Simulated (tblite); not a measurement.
## Geometry relaxation of CH₄OSSi

- system: CH₄OSSi, multiplicity 3
- method: GFN2-xTB geometry optimisation, gas phase (tblite 0.8.0)

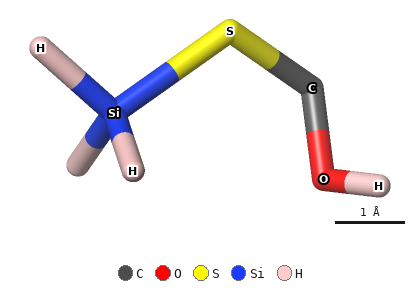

Figure 1. The structure as given in the input (stick view, seen at a tilt). Bond lengths as drawn: C–O 1.41 Å, C–S 1.79 Å, H–O 1.00 Å, H–Si 1.45 to 1.48 Å and S–Si 2.15 Å.

**Input file**
```
{"job": {"kind": "relax", "xc": "GFN2-xTB", "basis": "xTB"}, "charge": 0, "multiplicity": 3}
C     -1.721272     0.812614     1.025450
O     -2.078825    -0.255585     0.180178
S     -0.047312     1.344871     0.689764
Si     1.341184    -0.242068     0.278056
H     -2.599288     0.068179    -0.613463
H      1.174551    -1.353417     1.220079
H      2.689202     0.312586     0.518660
H      1.292348    -0.675940    -1.101290
```

The first line tells a small driver script what to run in tblite; the rest is the geometry in Å.

Run on 1 CPU thread, shared host.

Launch command:
```bash
OMP_NUM_THREADS=1 python <driver script> task.json out
```

**Output**
```
step      E/eV     max force
  0    -355.44294    3.872
  1    -355.73410    2.227
  2    -355.87519    1.363
  3    -355.93970    0.871
  4    -355.98368    0.833
  5    -356.00422    0.542
  6    -356.01659    0.505
  7    -356.02962    0.544
  8    -356.04042    0.499
  9    -356.04857    0.337
 10    -356.05348    0.186
 11    -356.05604    0.170
 12    -356.05907    0.166
 13    -356.06089    0.145
 14    -356.06210    0.146
 15    -356.06333    0.101
 16    -356.06474    0.115
 17    -356.06640    0.130
 18    -356.06821    0.135
 19    -356.06968    0.124
 20    -356.07043    0.069
 21    -356.07087    0.069
 22    -356.07144    0.082
 23    -356.07234    0.125
 24    -356.07351    0.150
 25    -356.07454    0.111
 26    -356.07523    0.071
 27    -356.07572    0.078
 28    -356.07624    0.081
 29    -356.07683    0.089
 30    -356.07741    0.083
 31    -356.07807    0.098
 32    -356.07912    0.110
 33    -356.08080    0.157
 34    -356.08266    0.161
 35    -356.08371    0.089
 36    -356.08398    0.157
 37    -356.08473    0.084
 38    -356.08525    0.075
 39    -356.08654    0.146
 40    -356.08795    0.185
 41    -356.08905    0.163
 42    -356.08966    0.075
 43    -356.09005    0.089
 44    -356.09043    0.026
 45    -356.09073    0.039
 46    -356.09088    0.019
 47    -356.09092    0.021
 48    -356.09095    0.019
 49    -356.09099    0.018
 50    -356.09104    0.027
 51    -356.09111    0.041
 52    -356.09123    0.047
 53    -356.09135    0.040
 54    -356.09142    0.019
 55    -356.09145    0.018
 56    -356.09147    0.019
 57    -356.09152    0.022
 58    -356.09160    0.026
 59    -356.09173    0.022
 60    -356.09189    0.046
 61    -356.09201    0.035
 62    -356.09220    0.063
 63    -356.09241    0.050
 64    -356.09279    0.056
 65    -356.09290    0.036
 66    -356.09317    0.035
 67    -356.09357    0.054
 68    -356.09395    0.055
 69    -356.09428    0.041
 70    -356.09444    0.016
 71    -356.09448    0.018
 72    -356.09448    0.019
 73    -356.09450    0.011
 74    -356.09451    0.010
 75    -356.09452    0.009
 76    -356.09453    0.013
 77    -356.09455    0.019
 78    -356.09458    0.030
 79    -356.09464    0.039
 80    -356.09477    0.060
 81    -356.09509    0.072
 82    -356.09501    0.166
 83    -356.09535    0.028
 84    -356.09543    0.019
 85    -356.09546    0.035
 86    -356.09548    0.022
 87    -356.09551    0.010
 88    -356.09552    0.008
```

**Trajectory as extended XYZ (Å, eV, eV/Å), 31 frames, from step=0 to step=88**
```
8
Properties=species:S:1:pos:R:3:forces:R:3 step=0 energy=-355.44294
C    -1.7213    0.8126    1.0255    1.8400  -2.3260  -2.4880
O    -2.0788   -0.2556    0.1802   -1.0010   2.2250   0.7610
S    -0.0473    1.3449    0.6898   -1.3000   0.8750   0.6580
Si    1.3412   -0.2421    0.2781    0.7130  -0.7080   0.5540
H    -2.5993    0.0682   -0.6135    0.6750  -0.4170   0.9380
H     1.1746   -1.3534    1.2201   -0.1850   0.1660  -0.1610
H     2.6892    0.3126    0.5187   -0.4800   0.1790  -0.0280
H     1.2923   -0.6759   -1.1013   -0.2620   0.0060  -0.2340
8
Properties=species:S:1:pos:R:3:forces:R:3 step=3 energy=-355.93970
C    -1.6024    0.7392    0.9384    0.2630  -0.2080   0.1640
O    -2.1450   -0.2163    0.2104   -0.4810  -0.6320   0.2040
S    -0.0895    1.3888    0.7186    0.7990   0.3110  -0.1550
Si    1.3700   -0.2644    0.2980   -0.0410   0.0750  -0.0880
H    -2.5841    0.0628   -0.5990   -0.1770   0.2330  -0.4470
H     1.1594   -1.3546    1.2192   -0.2130  -0.1670   0.1210
H     2.6681    0.3286    0.5192    0.0720   0.2930   0.0660
H     1.2741   -0.6729   -1.1072   -0.2220   0.0940   0.1350
8
Properties=species:S:1:pos:R:3:forces:R:3 step=6 energy=-356.01659
C    -1.5403    0.6891    0.9210    0.0610  -0.1670   0.0760
O    -2.2050   -0.2356    0.2265    0.1180   0.2310  -0.0400
S    -0.0438    1.4158    0.7098   -0.0070  -0.4340  -0.2580
Si    1.3784   -0.2647    0.3027    0.0650   0.0540   0.1090
H    -2.5861    0.0744   -0.6162    0.0360   0.0340   0.0560
H     1.1344   -1.3648    1.2263   -0.1280   0.0900  -0.0490
H     2.6667    0.3603    0.5252    0.0210   0.1320   0.0320
H     1.2462   -0.6634   -1.0979   -0.1650   0.0590   0.0740
8
Properties=species:S:1:pos:R:3:forces:R:3 step=9 energy=-356.04857
C    -1.5055    0.6439    0.9310    0.0980   0.0500   0.0440
O    -2.2206   -0.2249    0.2266    0.0590  -0.0930  -0.0200
S    -0.0159    1.3736    0.6663   -0.3330  -0.0070  -0.0500
Si    1.3946   -0.2604    0.3158    0.2200  -0.1700  -0.0440
H    -2.5831    0.0901   -0.6203    0.0300   0.1510   0.0260
H     1.1025   -1.3580    1.2246   -0.0340   0.0620   0.0040
H     2.6706    0.3966    0.5334   -0.0120   0.0100   0.0090
H     1.2080   -0.6496   -1.0799   -0.0280  -0.0020   0.0300
8
Properties=species:S:1:pos:R:3:forces:R:3 step=12 energy=-356.05907
C    -1.4965    0.6269    0.9404   -0.1100  -0.1210   0.0240
O    -2.2186   -0.2286    0.2234   -0.0380  -0.0520  -0.0280
S    -0.0330    1.3613    0.6430    0.0600   0.0960  -0.0480
Si    1.4193   -0.2737    0.3151   -0.0630   0.0470  -0.0130
H    -2.5769    0.1127   -0.6156    0.0390   0.0980   0.0550
H     1.0886   -1.3508    1.2267    0.0040  -0.0250   0.0690
H     2.6743    0.4103    0.5377    0.0740   0.0120   0.0130
H     1.1934   -0.6468   -1.0733    0.0340  -0.0550  -0.0730
8
Properties=species:S:1:pos:R:3:forces:R:3 step=15 energy=-356.06333
C    -1.4983    0.6082    0.9476    0.0890  -0.0440   0.0060
O    -2.2216   -0.2380    0.2186   -0.0020   0.0310  -0.0070
S    -0.0417    1.3646    0.6284   -0.0550  -0.0790   0.0040
Si    1.4242   -0.2747    0.3130   -0.0700   0.0720   0.0080
H    -2.5706    0.1361   -0.6081   -0.0230   0.0390  -0.0040
H     1.0838   -1.3481    1.2350    0.0390   0.0700  -0.0100
H     2.6824    0.4158    0.5407   -0.0420  -0.0570  -0.0150
H     1.1923   -0.6526   -1.0778    0.0640  -0.0320   0.0180
8
Properties=species:S:1:pos:R:3:forces:R:3 step=18 energy=-356.06821
C    -1.4870    0.5712    0.9574    0.0120  -0.0340   0.0380
O    -2.2292   -0.2431    0.2110   -0.0180   0.0340  -0.0240
S    -0.0561    1.3588    0.6119   -0.0030   0.0180   0.0350
Si    1.4148   -0.2615    0.3108    0.0900  -0.0840  -0.0570
H    -2.5676    0.1725   -0.5990   -0.0670  -0.0040  -0.0280
H     1.0861   -1.3313    1.2444    0.0190   0.1010  -0.0350
H     2.6845    0.4114    0.5412   -0.0860  -0.0410  -0.0270
H     1.2051   -0.6668   -1.0803    0.0530   0.0100   0.0980
8
Properties=species:S:1:pos:R:3:forces:R:3 step=21 energy=-356.07087
C    -1.4786    0.5470    0.9643   -0.0290  -0.0100  -0.0090
O    -2.2362   -0.2419    0.2049   -0.0190   0.0160  -0.0140
S    -0.0635    1.3566    0.6076    0.0290  -0.0190   0.0410
Si    1.4161   -0.2601    0.3055    0.0230  -0.0070  -0.0010
H    -2.5731    0.1918   -0.5964   -0.0550   0.0030  -0.0030
H     1.0887   -1.3138    1.2479   -0.0180  -0.0010   0.0430
H     2.6798    0.4064    0.5390    0.0540   0.0430  -0.0070
H     1.2174   -0.6748   -1.0755    0.0170  -0.0250  -0.0490
8
Properties=species:S:1:pos:R:3:forces:R:3 step=24 energy=-356.07351
C    -1.4780    0.5276    0.9670    0.0470   0.0710  -0.0740
O    -2.2484   -0.2362    0.1958   -0.0040  -0.0260  -0.0020
S    -0.0623    1.3500    0.6195   -0.0550  -0.1380   0.0200
Si    1.4271   -0.2644    0.2986   -0.0270   0.0670   0.0510
H    -2.5964    0.2063   -0.5967   -0.0170   0.0440   0.0340
H     1.0875   -1.2965    1.2604    0.0060  -0.0260   0.0200
H     2.6864    0.4118    0.5335    0.0450   0.0280  -0.0140
H     1.2347   -0.6873   -1.0806    0.0050  -0.0200  -0.0360
8
Properties=species:S:1:pos:R:3:forces:R:3 step=27 energy=-356.07572
C    -1.4782    0.5089    0.9653   -0.0420  -0.0060  -0.0400
O    -2.2592   -0.2343    0.1849   -0.0250  -0.0200  -0.0130
S    -0.0665    1.3311    0.6257    0.0310   0.0200  -0.0190
Si    1.4352   -0.2624    0.2960    0.0220  -0.0240   0.0120
H    -2.6173    0.2311   -0.5900   -0.0120   0.0300   0.0350
H     1.0879   -1.2804    1.2739    0.0440  -0.0180  -0.0290
H     2.6965    0.4188    0.5272   -0.0260   0.0000  -0.0220
H     1.2521   -0.7014   -1.0855    0.0100   0.0180   0.0760
8
Properties=species:S:1:pos:R:3:forces:R:3 step=30 energy=-356.07741
C    -1.4808    0.4925    0.9569   -0.0060  -0.0350   0.0380
O    -2.2725   -0.2369    0.1737    0.0100   0.0540  -0.0220
S    -0.0678    1.3160    0.6244   -0.0040   0.0590  -0.0330
Si    1.4448   -0.2629    0.2986    0.0010  -0.0160   0.0210
H    -2.6359    0.2589   -0.5783   -0.0570  -0.0130  -0.0200
H     1.0956   -1.2726    1.2803    0.0510  -0.0640   0.0110
H     2.7013    0.4263    0.5188    0.0070   0.0210  -0.0020
H     1.2659   -0.7100   -1.0770   -0.0010  -0.0060   0.0070
8
Properties=species:S:1:pos:R:3:forces:R:3 step=33 energy=-356.08080
C    -1.4861    0.4543    0.9428    0.1230   0.0600   0.0100
O    -2.3023   -0.2278    0.1424    0.0450   0.0670  -0.0200
S    -0.0717    1.2958    0.6235   -0.1210  -0.0990  -0.0160
Si    1.4666   -0.2679    0.3092   -0.0480   0.0740   0.0290
H    -2.7003    0.3137   -0.5589   -0.0410  -0.0150  -0.0140
H     1.1301   -1.2718    1.2985    0.0580  -0.0770   0.0490
H     2.7129    0.4475    0.4972    0.0180   0.0290   0.0420
H     1.3014   -0.7327   -1.0573   -0.0340  -0.0400  -0.0810
8
Properties=species:S:1:pos:R:3:forces:R:3 step=36 energy=-356.08398
C    -1.4931    0.4442    0.9268    0.0100   0.0350   0.0320
O    -2.3159   -0.2096    0.1132    0.0020  -0.1500   0.0430
S    -0.0800    1.2785    0.6165    0.0660   0.0090   0.0040
Si    1.4772   -0.2680    0.3280    0.0160  -0.0510  -0.0540
H    -2.7616    0.3468   -0.5419   -0.0550   0.1060  -0.0820
H     1.1821   -1.3002    1.3107    0.0550   0.0590  -0.0050
H     2.7196    0.4684    0.4829   -0.0510   0.0100   0.0740
H     1.3222   -0.7490   -1.0387   -0.0430  -0.0170  -0.0120
8
Properties=species:S:1:pos:R:3:forces:R:3 step=39 energy=-356.08654
C    -1.4909    0.4337    0.9260   -0.0670  -0.0540  -0.0540
O    -2.3214   -0.2123    0.1078   -0.0200   0.1340  -0.0540
S    -0.0783    1.2693    0.6155    0.0350   0.0240  -0.0040
Si    1.4818   -0.2713    0.3202    0.0050  -0.0190  -0.0220
H    -2.7700    0.3642   -0.5384    0.0620  -0.0840   0.1000
H     1.1913   -1.2878    1.3174    0.0470   0.0050   0.0050
H     2.7163    0.4739    0.4921   -0.0370   0.0090   0.0390
H     1.3218   -0.7585   -1.0431   -0.0250  -0.0150  -0.0090
8
Properties=species:S:1:pos:R:3:forces:R:3 step=42 energy=-356.08966
C    -1.4966    0.4296    0.9081   -0.0370  -0.0390  -0.0460
O    -2.3333   -0.1982    0.0825    0.0070   0.0700  -0.0100
S    -0.0724    1.2535    0.6109   -0.0150  -0.0020   0.0060
Si    1.4916   -0.2813    0.3196   -0.0010  -0.0020   0.0090
H    -2.8168    0.3914   -0.5227    0.0480  -0.0270   0.0520
H     1.2554   -1.2999    1.3289   -0.0030  -0.0010   0.0040
H     2.7027    0.4956    0.5083   -0.0020   0.0100  -0.0140
H     1.3198   -0.7795   -1.0380    0.0030  -0.0090  -0.0010
8
Properties=species:S:1:pos:R:3:forces:R:3 step=45 energy=-356.09073
C    -1.5029    0.3908    0.8892   -0.0100  -0.0110  -0.0360
O    -2.3604   -0.1816    0.0457    0.0150   0.0180   0.0050
S    -0.0808    1.2257    0.6069   -0.0010  -0.0130   0.0150
Si    1.5095   -0.2850    0.3261   -0.0090   0.0010  -0.0150
H    -2.8705    0.4468   -0.4928    0.0290  -0.0040   0.0210
H     1.3005   -1.2956    1.3492   -0.0070   0.0010   0.0110
H     2.7065    0.5183    0.4966   -0.0110   0.0110  -0.0060
H     1.3487   -0.8083   -1.0235   -0.0050  -0.0040   0.0050
8
Properties=species:S:1:pos:R:3:forces:R:3 step=48 energy=-356.09095
C    -1.5012    0.3758    0.8838   -0.0020  -0.0050   0.0020
O    -2.3673   -0.1789    0.0382    0.0180  -0.0040  -0.0020
S    -0.0828    1.2174    0.6063    0.0030   0.0060   0.0090
Si    1.5128   -0.2852    0.3243   -0.0030  -0.0060   0.0080
H    -2.8758    0.4626   -0.4842    0.0000   0.0080  -0.0060
H     1.3056   -1.2885    1.3557   -0.0010  -0.0020   0.0010
H     2.7057    0.5244    0.4952   -0.0110   0.0080  -0.0120
H     1.3535   -0.8163   -1.0219   -0.0040  -0.0050   0.0000
8
Properties=species:S:1:pos:R:3:forces:R:3 step=51 energy=-356.09111
C    -1.4972    0.3718    0.8838    0.0050   0.0190   0.0260
O    -2.3636   -0.1794    0.0374   -0.0130  -0.0060  -0.0390
S    -0.0817    1.2194    0.6087    0.0020  -0.0070   0.0090
Si    1.5102   -0.2858    0.3248    0.0030   0.0000   0.0010
H    -2.8712    0.4640   -0.4849    0.0110  -0.0080   0.0090
H     1.3031   -1.2890    1.3568    0.0010   0.0050  -0.0040
H     2.7008    0.5277    0.4923   -0.0040   0.0000  -0.0100
H     1.3502   -0.8175   -1.0215   -0.0050  -0.0040   0.0060
8
Properties=species:S:1:pos:R:3:forces:R:3 step=54 energy=-356.09142
C    -1.4979    0.3706    0.8847    0.0000   0.0000  -0.0010
O    -2.3548   -0.1781    0.0258   -0.0080   0.0040  -0.0110
S    -0.0796    1.2176    0.6201   -0.0050  -0.0030   0.0090
Si    1.5076   -0.2889    0.3262    0.0040   0.0110  -0.0060
H    -2.8713    0.4685   -0.4831    0.0050  -0.0060   0.0010
H     1.3071   -1.2904    1.3608    0.0070   0.0030  -0.0020
H     2.6914    0.5362    0.4819    0.0120  -0.0080  -0.0010
H     1.3481   -0.8243   -1.0189   -0.0150  -0.0010   0.0110
8
Properties=species:S:1:pos:R:3:forces:R:3 step=57 energy=-356.09152
C    -1.5011    0.3631    0.8788   -0.0080  -0.0170  -0.0110
O    -2.3602   -0.1729    0.0131    0.0140   0.0010   0.0120
S    -0.0810    1.2094    0.6229   -0.0020   0.0090   0.0070
Si    1.5123   -0.2897    0.3275   -0.0010   0.0010   0.0090
H    -2.8855    0.4815   -0.4754   -0.0050   0.0060  -0.0120
H     1.3228   -1.2899    1.3659    0.0060   0.0060  -0.0020
H     2.6915    0.5427    0.4782    0.0120  -0.0040  -0.0020
H     1.3518   -0.8330   -1.0136   -0.0160  -0.0010  -0.0010
8
Properties=species:S:1:pos:R:3:forces:R:3 step=60 energy=-356.09189
C    -1.5018    0.3354    0.8657    0.0110   0.0070   0.0130
O    -2.3608   -0.1616   -0.0219    0.0130  -0.0440   0.0020
S    -0.0843    1.1976    0.6444    0.0010  -0.0070   0.0030
Si    1.5169   -0.2883    0.3323   -0.0070  -0.0060   0.0000
H    -2.9029    0.5105   -0.4641   -0.0210   0.0310  -0.0240
H     1.3563   -1.2856    1.3781    0.0060   0.0080   0.0180
H     2.6880    0.5597    0.4593    0.0100  -0.0110  -0.0080
H     1.3391   -0.8565   -0.9964   -0.0120   0.0210  -0.0050
8
Properties=species:S:1:pos:R:3:forces:R:3 step=63 energy=-356.09241
C    -1.4983    0.3258    0.8674    0.0160   0.0160   0.0200
O    -2.3397   -0.1634   -0.0406   -0.0100  -0.0470  -0.0110
S    -0.0845    1.2023    0.6762    0.0080  -0.0090  -0.0040
Si    1.5096   -0.2831    0.3340   -0.0030  -0.0080  -0.0050
H    -2.8870    0.5101   -0.4751   -0.0150   0.0280  -0.0190
H     1.3624   -1.2790    1.3820    0.0120  -0.0010   0.0400
H     2.6867    0.5605    0.4394   -0.0020  -0.0180  -0.0140
H     1.3014   -0.8621   -0.9859   -0.0060   0.0400  -0.0090
8
Properties=species:S:1:pos:R:3:forces:R:3 step=66 energy=-356.09317
C    -1.4960    0.3285    0.8717    0.0080  -0.0020  -0.0050
O    -2.3243   -0.1721   -0.0441    0.0040   0.0290   0.0060
S    -0.0829    1.2111    0.6941   -0.0170  -0.0220  -0.0050
Si    1.5024   -0.2795    0.3360   -0.0090  -0.0240   0.0080
H    -2.8666    0.4993   -0.4905    0.0060  -0.0120  -0.0050
H     1.3605   -1.2762    1.3855    0.0150   0.0110   0.0220
H     2.6908    0.5500    0.4279   -0.0100  -0.0120  -0.0150
H     1.2667   -0.8497   -0.9832    0.0030   0.0340  -0.0060
8
Properties=species:S:1:pos:R:3:forces:R:3 step=69 energy=-356.09428
C    -1.4964    0.2956    0.8572    0.0120   0.0040  -0.0020
O    -2.3145   -0.1625   -0.0904    0.0280   0.0170   0.0250
S    -0.0874    1.1965    0.7335   -0.0260  -0.0290   0.0030
Si    1.5007   -0.2827    0.3482   -0.0110  -0.0140  -0.0140
H    -2.8696    0.5256   -0.4914   -0.0110   0.0040  -0.0200
H     1.4083   -1.2644    1.4186    0.0060   0.0150  -0.0120
H     2.6879    0.5525    0.3861   -0.0060  -0.0010   0.0000
H     1.2216   -0.8494   -0.9644    0.0070   0.0040   0.0210
8
Properties=species:S:1:pos:R:3:forces:R:3 step=72 energy=-356.09448
C    -1.4960    0.2893    0.8561   -0.0080  -0.0010   0.0120
O    -2.3019   -0.1576   -0.1059   -0.0140  -0.0130  -0.0050
S    -0.0884    1.1928    0.7547    0.0110   0.0060   0.0010
Si    1.4964   -0.2830    0.3496    0.0040   0.0050   0.0010
H    -2.8673    0.5284   -0.4968    0.0040   0.0080  -0.0060
H     1.4226   -1.2593    1.4248    0.0020  -0.0070   0.0030
H     2.6825    0.5539    0.3713    0.0020   0.0060  -0.0020
H     1.2027   -0.8534   -0.9564   -0.0020  -0.0050  -0.0040
8
Properties=species:S:1:pos:R:3:forces:R:3 step=75 energy=-356.09452
C    -1.4968    0.2807    0.8518   -0.0010   0.0010   0.0010
O    -2.3029   -0.1539   -0.1162   -0.0030   0.0030   0.0070
S    -0.0896    1.1877    0.7613   -0.0060  -0.0040   0.0020
Si    1.4982   -0.2830    0.3516    0.0010  -0.0020   0.0010
H    -2.8710    0.5375   -0.4941    0.0050   0.0020  -0.0070
H     1.4338   -1.2577    1.4294    0.0040   0.0000  -0.0010
H     2.6811    0.5589    0.3644   -0.0010   0.0020  -0.0020
H     1.1978   -0.8590   -0.9507    0.0020  -0.0010  -0.0010
8
Properties=species:S:1:pos:R:3:forces:R:3 step=78 energy=-356.09458
C    -1.4996    0.2736    0.8490    0.0080   0.0060   0.0110
O    -2.3056   -0.1488   -0.1241    0.0010  -0.0270   0.0060
S    -0.0918    1.1803    0.7680   -0.0020   0.0020   0.0040
Si    1.5004   -0.2842    0.3530   -0.0060  -0.0010  -0.0010
H    -2.8726    0.5467   -0.4939   -0.0110   0.0220  -0.0170
H     1.4469   -1.2561    1.4338    0.0050  -0.0030   0.0010
H     2.6782    0.5646    0.3573    0.0020   0.0030  -0.0020
H     1.1947   -0.8650   -0.9458    0.0030  -0.0020  -0.0020
8
Properties=species:S:1:pos:R:3:forces:R:3 step=81 energy=-356.09509
C    -1.5192    0.2632    0.8626    0.0230   0.0140   0.0300
O    -2.3118   -0.1420   -0.1264   -0.0500  -0.0350  -0.0380
S    -0.1046    1.1575    0.8141    0.0300   0.0100   0.0060
Si    1.4983   -0.2893    0.3557   -0.0180   0.0260  -0.0160
H    -2.8261    0.5712   -0.5396    0.0080   0.0040   0.0000
H     1.4957   -1.2532    1.4442    0.0040  -0.0130   0.0040
H     2.6588    0.5830    0.3184   -0.0030  -0.0080   0.0000
H     1.1595   -0.8791   -0.9315    0.0060   0.0020   0.0140
8
Properties=species:S:1:pos:R:3:forces:R:3 step=84 energy=-356.09543
C    -1.5185    0.2789    0.8737    0.0000  -0.0020   0.0060
O    -2.3088   -0.1524   -0.1076   -0.0170   0.0010  -0.0090
S    -0.1019    1.1686    0.8125    0.0100   0.0060   0.0020
Si    1.4922   -0.2871    0.3541   -0.0120   0.0130  -0.0060
H    -2.8024    0.5542   -0.5562    0.0090  -0.0060   0.0030
H     1.4796   -1.2595    1.4349    0.0040  -0.0060   0.0060
H     2.6589    0.5763    0.3222    0.0030  -0.0030   0.0010
H     1.1514   -0.8678   -0.9360    0.0040  -0.0030  -0.0010
8
Properties=species:S:1:pos:R:3:forces:R:3 step=87 energy=-356.09551
C    -1.5216    0.2805    0.8790    0.0030   0.0020   0.0010
O    -2.3118   -0.1539   -0.1010   -0.0080   0.0030  -0.0060
S    -0.1038    1.1682    0.8172   -0.0010   0.0020   0.0020
Si    1.4902   -0.2862    0.3533   -0.0030   0.0020   0.0040
H    -2.7879    0.5533   -0.5673    0.0060  -0.0050   0.0040
H     1.4815   -1.2601    1.4336    0.0030   0.0020  -0.0020
H     2.6577    0.5763    0.3186   -0.0020  -0.0030   0.0000
H     1.1463   -0.8669   -0.9359    0.0020  -0.0020  -0.0040
8
Properties=species:S:1:pos:R:3:forces:R:3 step=88 energy=-356.09552
C    -1.5229    0.2809    0.8807    0.0050   0.0040   0.0020
O    -2.3130   -0.1539   -0.0991   -0.0060  -0.0030  -0.0040
S    -0.1046    1.1676    0.8188   -0.0020   0.0020   0.0020
Si    1.4895   -0.2862    0.3530    0.0000   0.0000   0.0040
H    -2.7833    0.5534   -0.5706    0.0020   0.0000   0.0010
H     1.4827   -1.2600    1.4333    0.0020   0.0020  -0.0030
H     2.6568    0.5766    0.3175   -0.0020  -0.0020   0.0000
H     1.1454   -0.8672   -0.9361    0.0010  -0.0010  -0.0020
```

**Summary**

```tsv
quantity	value
outcome	converged
total energy	−356.0955 eV
wall time	1.2 s
peak memory	0.18 GiB
```

Hardware used: one thread of Arm Neoverse V1. The machine was shared with other jobs.
